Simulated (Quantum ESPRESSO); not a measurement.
# Structure of Zn₄Se₃S

Zn₄Se₃S (space group P4̄3m, No. 215), with a = 5.558 Å. This is the relaxed structure, by PBEsol in Quantum ESPRESSO.

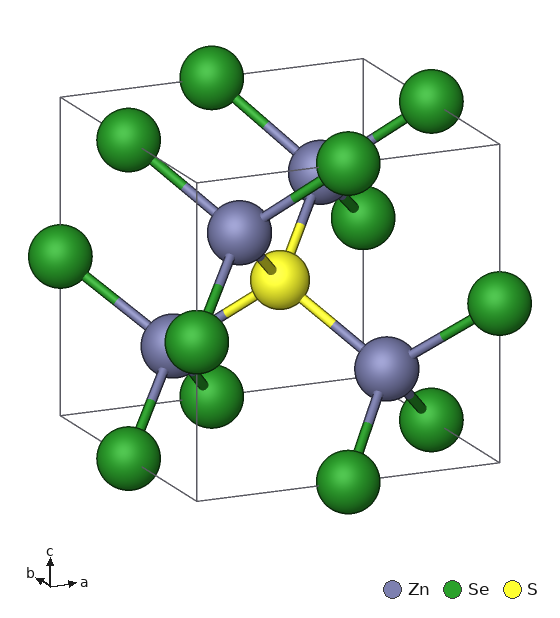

Thin lines mark the conventional cell.

Each Zn has three Se and one S neighbours, 2.34–2.43 Å away, at the corners of a tetrahedron. Each Se is bound to four Zn. Each S is bound to four Zn. Taken together, the bonds run through the whole crystal in three dimensions.

With 1 formula unit in a cell of 171.7 Å³ the density is 5.13 g/cm³. This arrangement was built for the calculation; it isn't taken from a measured crystal.

Run time: 5.6 min on 4 MPI ranks of Arm Neoverse V1, shared host (Quantum ESPRESSO's pw.x, cell relaxation, PBEsol, Zn4Se3S, 8 atoms, k-mesh 4×4×4, cutoff 45 Ry).

[This study's Quantum ESPRESSO runs used version 7.5.]
